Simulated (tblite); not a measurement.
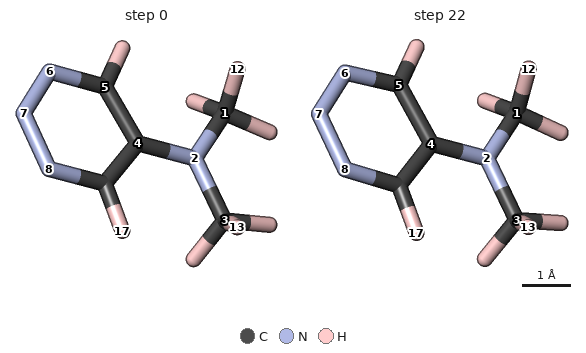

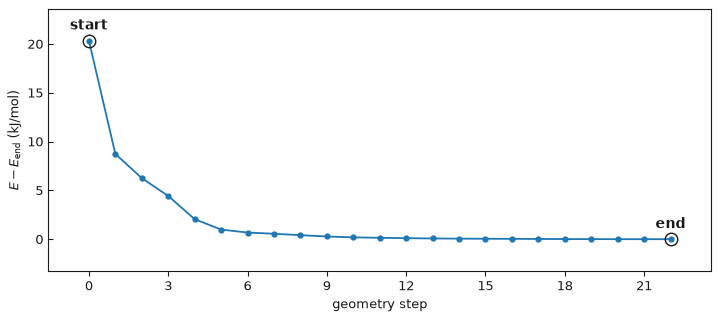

First and last geometry of a relaxation of C5H8N4, with the history of the run. A stick model, seen at a tilt.

These are results of GFN2-xTB geometry optimisation, gas phase in tblite, not measurements. 

Question: What do the curves and the structures tell?

Answer: It converged. The energy falls by 20.3 kJ/mol in 22 geometry steps. The largest move after the best rigid fit is that of an N atom, 0.073 Å. Largest moves by element: N 0.073 Å, H 0.058 Å, C 0.052 Å. Near-neighbour distances that change, for instance: C–N 1.355 → 1.314 Å, C–N 1.387 → 1.350 Å, C–C 1.376 → 1.412 Å, C–H 1.107 → 1.087 Å. Among the angles between lasting bonds that change: C–C–N 125.1° → 122.1°, N–N–C 118.8° → 121.4°, H–C–H 106.0° → 108.4°.

```
step  E − E(0), kJ/mol
   0              0.00
   1            -11.61
   2            -14.10
   3            -15.92
   4            -18.30
   5            -19.36
   6            -19.67
   7            -19.79
   8            -19.94
   9            -20.07
  10            -20.16
  11            -20.21
  12            -20.24
  13            -20.27
  14            -20.29
  15            -20.30
  16            -20.31
  17            -20.33
  18            -20.34
  19            -20.34
  20            -20.35
  21            -20.35
  22            -20.35
```

Cost: the GFN2-xTB geometry optimisation behind this (17 atoms in its input) took 0.23 s of wall time on one thread of AMD EPYC 7R43, with a peak memory of 0.18 GiB. The host was shared with other jobs, which can slow a run.
